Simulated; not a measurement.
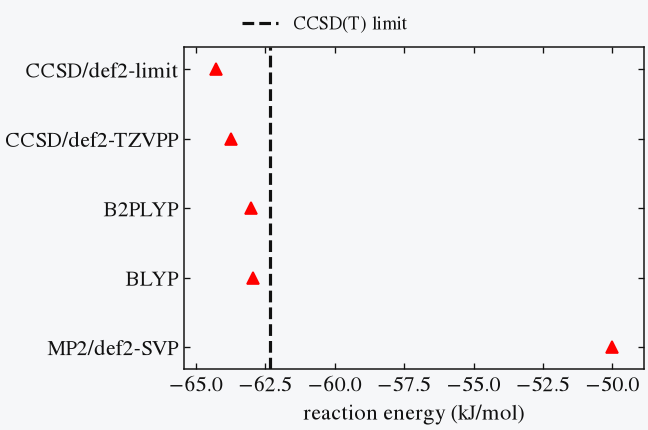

Electronic reaction energy of GeF₂ ([F][Ge][F]) [singlet] + CH₆OSSi₂ (CS[Si]O[SiH3]) [singlet] → CH₃FGeS (C[S][Ge][F]) [singlet] + Si₂H₃OF (F[Si]O[SiH3]) [singlet] (SMILES in brackets) at several levels (functionals in def2-TZVPP unless a basis is named), isolated molecules at PBE0-D4 triple-zeta geometries, minima by their frequencies, no zero-point or thermal terms. The line is frozen-core CCSD(T) at the basis limit (MP2 extrapolated from triple and quadruple zeta, plus CCSD(T) less MP2 in a smaller set). B2PLYP holds a correlation term that converges slowly with the basis, so part of the distance to the limit is basis error. No dispersion term is added to B2PLYP. The distance of CCSD/def2-TZVPP and MP2/def2-SVP to the limit includes basis error.

What range do the values span, the line included?

From −64.3 kJ/mol (CCSD/def2-limit) to −50.0 kJ/mol (MP2/def2-SVP).

Which level comes closest to the line (CCSD(T) limit), and which misses most?

Closest BLYP (−62.9 kJ/mol), against −62.3 kJ/mol; farthest MP2/def2-SVP (−50.0 kJ/mol).

Caveats: no scalar relativity up to krypton; outer-core shells are correlated without core-valence functions, which makes the correlated values less sure; one conformer of each flexible molecule.
